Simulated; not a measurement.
Run report: Re, single-point calculation

The run: single-point calculation of Re (3 atoms in the cell). Method and program: DFT PBEsol, scalar-relativistic, plane waves, PAW, no spin polarisation.

The structure was built on a prototype by a generator; it need not be a known phase. It belongs to a series of runs on one base structure; here: stacking ABC, relaxed, on a denser mesh. Figures and captions count atoms from 1; the log counts them from 0 in places.

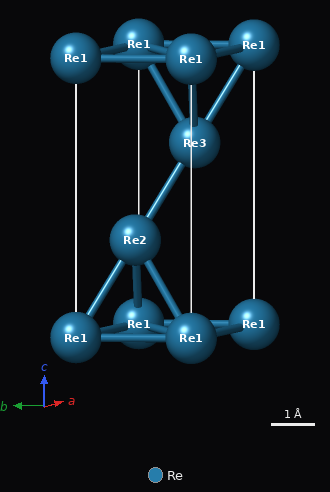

Figure 1. The structure (ball-and-stick view of the cell of the calculation, seen at an oblique angle; atoms are numbered from 1 in the order of the input). Near neighbours in the crystal (not all of them lie inside the picture): Re has 12 Re at 2.74 to 2.75 Å.

Input
```yaml
crystal:
  lattice:
    - [2.7451229527, 0.0, 0.0]
    - [-1.3725614764, 2.3773462135, 0.0]
    - [0.0, 0.0, 6.71559655]
  atoms:
    - { symbol: Re, position: [0.0, 0.0, 0.0] }
    - { symbol: Re, position: [0.3333333333, 0.6666666667, 0.3333333333] }
    - { symbol: Re, position: [0.6666666667, 0.3333333333, 0.6666666667] }
basis:
  ecutwfc: 420
kpoints:
  mp_grid: { grid: [30, 30, 14] }
hamiltonian:
  xc: pbesol
scf:
  occupations: { method: gaussian, width: 0.1 }
output:
  forces: true
  stress: true
  eigenvalues: true
```

Hardware: 1 thread of Arm Neoverse V1, 24 GiB of memory available, shared host.

Run as:
```bash
dft run input.yaml --threads 1 --pin off --max-ram 2560MiB --backend cpu --events-out ev --progress --plain --runs-dir out
```

Log
```
Engine: dft, aarch64-unknown-linux-gnu
Pseudopotentials: kind: paw
Pseudopotential: Re, paw, valence charge 15, recommended cutoff 420 eV (normal), Re.paw
Functional definition: PBEsol
  exchange = pbesol_x
  correlation = pbesol_c
Crystal: 3 atoms, lattice volume = 43.827 Å³
Basis set: ecut = 420 eV, 857 PW (Γ), exchange–correlation on 40×40×90 points (8 copies of the dense FFT grid, shifted against one another)
Bands: 27, of which v1, the nominal top of the filled ones, is band 23 counted from 1 (22 counted from 0)
Symmetry: 36 space group operations
Space group: R-3m (ITA 166), of the structure as read, at distance tolerance 3.5e-5 Å
k-points: 1178 of 12600
Non-local potential: Re, projectors of the file, l = 0: 3, l = 1: 2, l = 2: 2, l = 3: 1
PAW form: soft (Blöchl's): semilocal exchange-correlation on the pseudo side does not see the compensation charge
PAW frozen core: Re, regenerated for the run's functional, and the local potential with it (the file was generated under x = pbe(κ = 0.804, μ = 0.2195149727645171), c = pbe(β = 0.06672455060314922))
PAW one-centre angular grid: Re, 590 points (default); XC on 64 Gauss nodes
Initial density: superposition of atomic densities (neutral atoms: chi_scale 0, normalization atom), corrected by the library's trained network
Initial wavefunctions: pseudopotential atomic-orbital guess
Functional: x = pbesol(κ = 0.804, μ = 0.12345679012345678), c = pbesol(β = 0.046)
SCF iter   1: F=—  HF=-32211.547452 eV  |F-HF|=—  |Δ(HF+E_count)|=         —  Δρ=6.00e-3  dr2=3.47e-3  ethr=1.77e-3  ⟨swp⟩=5.0  Hψ=121350  notcnv=0
preconditioner: auto → Kerker (q_TF=auto, 2.740 Å⁻¹)  [metal: Δε(μ)=0.001 eV  Ē_g=5.535 eV  σ=0.100 eV  W_gap=0.00  n_scr=10 (ndim 8)  ℏωp=25.7 eV  f_vac=0.000  D(μ)=2.49/eV (n_scr^D=24)]
SCF iter   2: F=—  HF=-32211.549035 eV  |F-HF|=—  |Δ(HF+E_count)|=   1.58e-3  Δρ=3.43e-3  dr2=1.26e-3  ethr=7.72e-6  ⟨swp⟩=1.6  Hψ=45623  notcnv=0
SCF iter   3: F=—  HF=-32211.549498 eV  |F-HF|=—  |Δ(HF+E_count)|=   4.63e-4  Δρ=2.77e-4  dr2=2.05e-5  ethr=2.81e-6  ⟨swp⟩=1.0  Hψ=31463  notcnv=0
SCF iter   4: F=—  HF=-32211.549540 eV  |F-HF|=—  |Δ(HF+E_count)|=   4.18e-5  Δρ=5.03e-5  dr2=3.93e-7  ethr=4.56e-8  ⟨swp⟩=2.4  Hψ=49405  notcnv=0
iter 5 did not close the SCF: its close was put off for the readings that it lacked (scf_convergence_deferred on its scf_iter line)
SCF iter   5: F=-32211.549540 eV  HF=-32211.549540 eV  |F-HF|=1.63e-8  |Δ(HF+E_count)|=   3.27e-8  Δρ=1.66e-5  dr2=4.88e-8  ethr=8.73e-10  ⟨swp⟩=1.4  Hψ=36913  notcnv=0
SCF iter   6: F=-32211.549540 eV  HF=-32211.549540 eV  |F-HF|=1.96e-10  |Δ(HF+E_count)|=   1.32e-8  Δρ=1.42e-6  dr2=5.36e-10  ethr=1.08e-10  ⟨swp⟩=2.7  Hψ=103487  notcnv=0
SCF 1 converged in 6 iterations: F = -32211.549540 eV  dr2 = 5.36e-10
  greatest PAW one-centre occupation: 0.999 electrons in one spin orbital (limit 2), on the Re atom at site 2 (counted from 0), in its partial waves of l = 0
SCF converged after 6 iterations
Free energy (F): -32211.549540 eV
Harris-Foulkes:  -32211.549540 eV  (|F-HF|=1.96e-10)
Internal energy: -32211.537095 eV  (E = F + TS)
E sigma→0 (E₀):  -32211.543317 eV
Entropy (-TS):   -0.012445 eV (-4.148 meV/atom)
Fermi energy:    24.289759 eV
--- Per-component energies (eV) ---
  E_band       = -213.093067
  E_kinetic    = 1625.913570
  E_local      = -2260.744169  (includes V_loc(G=0)·N_el)
  E_nonlocal   = 152.207816
  E_hartree    = 809.782484
  E_xc         = -1204.654070
  E_vxc        = -913.284155  (∫ρ·V_xc dr)
  E_paw        = -25592.794568  (= ΣΔE_a)
  E_vpaw       = -436.751887  (= ΣTr[D̂ρ^β])
  E_aug_tail   = -0.000235  (compensation charges beyond the density's cutoff)
  E_ewald      = -5741.947706
  E_core_change = 0.699785  (= ΣΔE_core)
  E_smearing   = -0.012445  (= −TS)
  E_closure    = 0.000000  (closes the sum)
  Σ components = -32211.549540   (vs F -32211.549540, Δ=0.00e0)
--- Forces (eV/Å), atoms counted from 1 ---
  atom   1  Re     0.00000000    -0.00000000     0.00000000
  atom   2  Re    -0.00000000     0.00000000     0.00000000
  atom   3  Re    -0.00000000     0.00000000    -0.00000000
  max |Σ_I F_I| component: 1.56e-26 eV/Å
--- Stress (GPa, compression-positive) ---
       -0.292856       0.000000       0.000000
       -0.000000      -0.292856       0.000000
        0.000000       0.000000       0.217407
  P = ⅓ Tr σ = -0.1228 GPa (-1.228 kbar)
--- Band table (eV; the first three rows and the last of 1178) ---
  k-point 0: bands = ["-55.7396", "-55.6480", "-55.6480", "-17.9557", "-17.9557", "-17.1282", "-17.1282", "-17.1282", "-17.1282", "-16.9996", "-16.9996", "-16.9955", "14.0879", "17.1577", "17.1577", "22.2357", "22.2357", "22.3402", "22.3402", "22.3645", "22.5246", "22.5246", "22.5246", "22.5246", "25.5832", "25.5832", "26.6946"]
  k-point 1: bands = ["-55.7389", "-55.6562", "-55.6404", "-18.0305", "-17.8735", "-17.1386", "-17.1386", "-17.1168", "-17.1168", "-17.0030", "-17.0006", "-17.0006", "14.1152", "17.0156", "17.2498", "21.9209", "22.3449", "22.3531", "22.3531", "22.4308", "22.4308", "22.6193", "22.6204", "22.6204", "25.5717", "25.5717", "26.3800"]
  k-point 2: bands = ["-55.7369", "-55.6650", "-55.6336", "-18.0963", "-17.7855", "-17.1478", "-17.1478", "-17.1047", "-17.1047", "-17.0255", "-17.0035", "-17.0035", "14.1967", "16.8178", "17.3028", "21.6914", "22.2877", "22.3442", "22.3442", "22.3913", "22.3913", "22.7110", "22.7110", "23.0456", "25.5388", "25.5388", "26.0843"]
  k-point 1177: bands = ["-55.5878", "-55.5878", "-55.5878", "-17.9774", "-17.9774", "-17.9774", "-17.6636", "-17.6636", "-17.6636", "-17.3499", "-17.3499", "-17.3499", "19.7916", "19.7916", "19.7916", "19.9120", "19.9120", "19.9120", "21.6371", "21.6371", "21.6371", "24.4912", "24.4912", "24.4912", "27.7505", "27.7505", "27.7505"]
```

Summary

| quantity | value |
| --- | --- |
| outcome | converged |
| space group (tolerance 0.01 Å) | Fm-3m (225) |
| electrons treated | 45 |
| free energy | −32211.5495 eV |
| Fermi energy | 24.290 eV |
| gap on the k-point mesh | none (metallic) |
| pressure | −0.12 GPa |
| largest force (length of the vector) | under 0.001 eV/Å |
| wall time | 53 s |
| peak memory | 1.1 GiB |

Remarks

Spin–orbit coupling is left out, which matters for Re.
